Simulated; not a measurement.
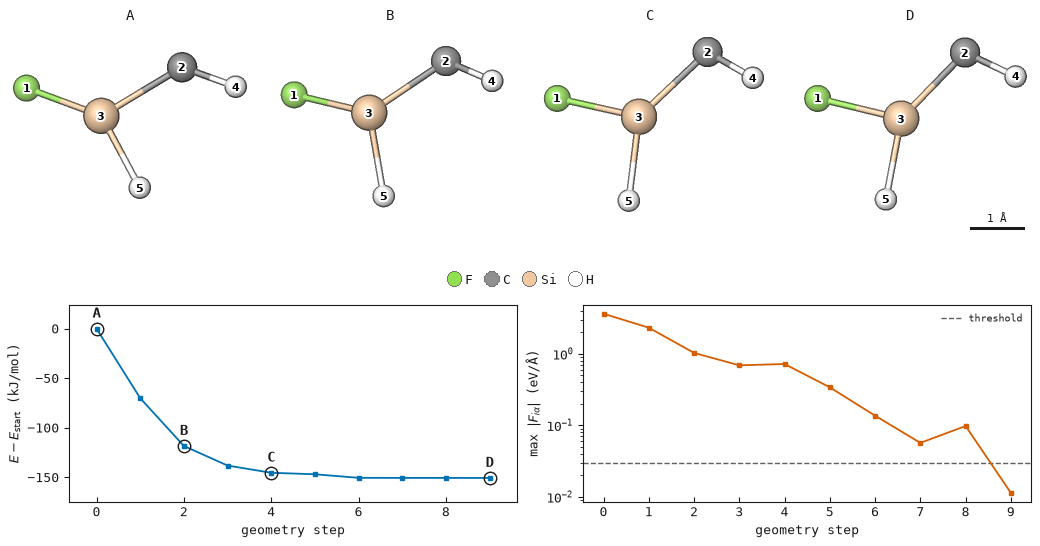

Frames of a relaxation of CH₂FSi (charge −1), marked on the history of the run. A ball-and-stick model, seen at a tilt.

All numbers below come from an electronic-structure code, RKS PBE-D4/def2-SVPD. Settings: force threshold 0.03 eV/Å; at most 250 steps.

> Describe the path.

Over 9 geometry steps the energy falls by 150.6 kJ/mol. Largest force component: 3.6 eV/Å at the start, 0.011 eV/Å at the end. The largest move after the best rigid fit is that of H5, 0.68 Å. Largest moves by element: H 0.68 Å, Si 0.37 Å, F 0.35 Å, C 0.29 Å. Some distances before and after: C2–Si3 1.762 → 1.712 Å, C2–H4 1.092 → 1.120 Å, Si3–H5 1.546 → 1.539 Å. Bond angles that change, for instance: C2–Si3–H5 91.2° → 144.1°, F1–Si3–H5 137.8° → 95.6°, Si3–C2–H4 129.7° → 109.4°. The run took 5.5 s on 2 threads of Intel Xeon 6975P-C, with other jobs on the host. From step 0 to 2: H5 moves most (0.38 Å), energy −118.4 kJ/mol. From step 2 to 4: H5 moves most (0.29 Å), energy −27.0 kJ/mol. From step 4 to 9: Si3 moves most (0.13 Å), energy −5.21 kJ/mol.

```
step  E − E(0), kJ/mol  largest force component, eV/Å
   0              0.00                         3.6389
   1            -70.15                         2.3196
   2           -118.36                         1.0305
   3           -138.11                         0.6910
   4           -145.38                         0.7204
   5           -146.90                         0.3402
   6           -150.47                         0.1366
   7           -150.55                         0.0569
   8           -150.56                         0.0979
   9           -150.59                         0.0114
```
